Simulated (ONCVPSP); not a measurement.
**Pseudopotential generation, with input and output: Zr**

- system: zirconium (Zr, Z = 40), core [Ar] 3d10 4s2, reference valence 4p6 4d2 5s1 5p1, valence charge 10.
- method: ONCV potential, PBE, scalar-relativistic, made with ONCVPSP 4.0.1

**The input**
```
# ATOM AND REFERENCE CONFIGURATION
# atsym  z   nc   nv     iexc    psfile
  Zr 40.00    7    4        4      upf
#
#   n    l    f
    1    0    2.00
    2    0    2.00
    2    1    6.00
    3    0    2.00
    3    1    6.00
    3    2   10.00
    4    0    2.00
    4    1    6.00
    4    2    2.00
    5    0    1.00
    5    1    1.00
#
# PSEUDOPOTENTIAL AND OPTIMIZATION
# lmax
    2
#
#   l,   rc,      ep,       ncon, nbas, qcut
    0    3.15    0.00    3    7    2.60
    1    2.05    0.00    4    8    8.10
    2    1.80    0.00    4    9    4.50
#
# LOCAL POTENTIAL
# lloc, lpopt,  rc(5),   dvloc0
    2    5    1.80    0.00
#
# VANDERBILT-KLEINMAN-BYLANDER PROJECTORs
# l, nproj, debl
    0    2    3.00
    1    2    3.80
    2    0    1.80
#
# MODEL CORE CHARGE
# icmod, fcfact, rcfact
    1    0.55    0.00
#
# LOG DERIVATIVE ANALYSIS
# epsh1, epsh2, depsh
   -3.00    5.00    0.02
#
# OUTPUT GRID
# rlmax, drl
    6.00    0.01
#
# TEST CONFIGURATIONS
# ncnf
    4
# nvcnf
#   n    l    f
    4
    4    1    6.00
    4    2    2.00
    5    0    2.00
    5    1    0.00
#
    4
    4    1    6.00
    4    2    2.00
    5    0    1.00
    5    1    0.00
#
    4
    4    1    6.00
    4    2    2.00
    5    0    0.00
    5    1    0.00
#
    4
    4    1    6.00
    4    2    0.00
    5    0    0.00
    5    1    0.00
#
```

Run as:
```bash
oncvpsp.x < Zr.dat > Zr.out
```

**Log (extracts)**
```
ONCVPSP  (Optimized Norm-Conservinng Vanderbilt PSeudopotential)
scalar-relativistic version 4.0.1

#   n    l    f        energy (Ha)
    1    0    2.00    -6.5510787E+02
    2    0    2.00    -9.0810275E+01
    2    1    6.00    -8.0983900E+01
    3    0    2.00    -1.4920541E+01
    3    1    6.00    -1.1719178E+01
    3    2   10.00    -6.4657746E+00
    4    0    2.00    -2.0485604E+00
    4    1    6.00    -1.2382983E+00
    4    2    2.00    -1.7098222E-01
    5    0    1.00    -1.8951836E-01
    5    1    1.00    -7.5149803E-02

Reference configufation results
  iterations    25
  all-electron total energy (Ha)   -3.59841921D+03

Begin loop to  construct optimized pseudo wave functions
and semi-local pseudopoentials for all angular momenta

   Wellstate for l =  0  n =  8
     eigenvalue =   2.8105
     asymptotic potential =   3.3105
     half-point radius =  5.1501

Calculating optimized projector #   1

 for l=   0

    Fraction of norm inside rc  0.387984
    Optimizing pswf for qcut=   2.61 a_B^-1,  ecut=   3.39 Ha
    Residual kinetic energy error=  2.51D-05 Ha
 ERROR pspot:  first pseudo wave function has node,          program will stop
 ERROR pspot: try changing psp parameters for this l
```

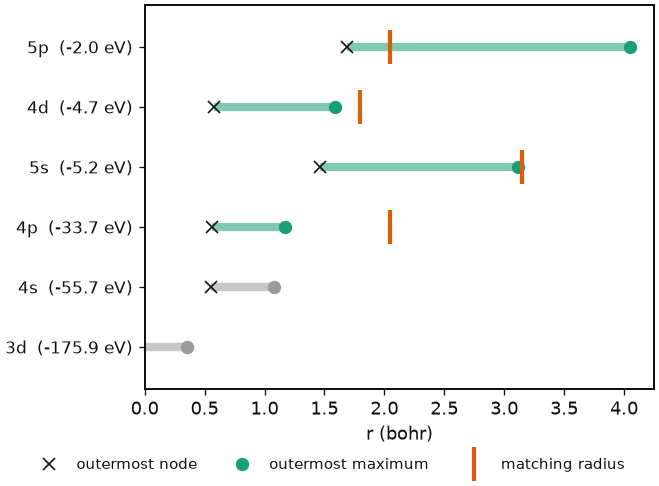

Figure 1. Outer shells of the all-electron reference atom: each bar runs from the outermost node (or the nucleus) to the outermost maximum of u(r); the tick is the radius chosen for the pseudo-wave. Shells without a tick have no pseudo-wave of their own. Levels, nodes and maxima are from ld1.x, scalar-relativistic.

- Radii against the shells: 4p: 2.05 bohr, outside the maximum; 5s: 3.15 bohr, outside the maximum; 4d: 1.80 bohr, outside the maximum; 5p: 2.05 bohr, between node and maximum.

**Outcome**

- outcome: ended with an error
- hardware: 1 CPU thread, shared host

**What went wrong**

The generator stopped with the message “ERROR pspot: first pseudo wave function has node, program will stop”. In words: the optimised pseudo-wave of the first projector has a node, so the radial equation cannot be inverted for a potential. It was at work on the s channel when it stopped.

Run time: the ONCVPSP run behind this lasted 0.5 s of wall time on one thread (processor not recorded).
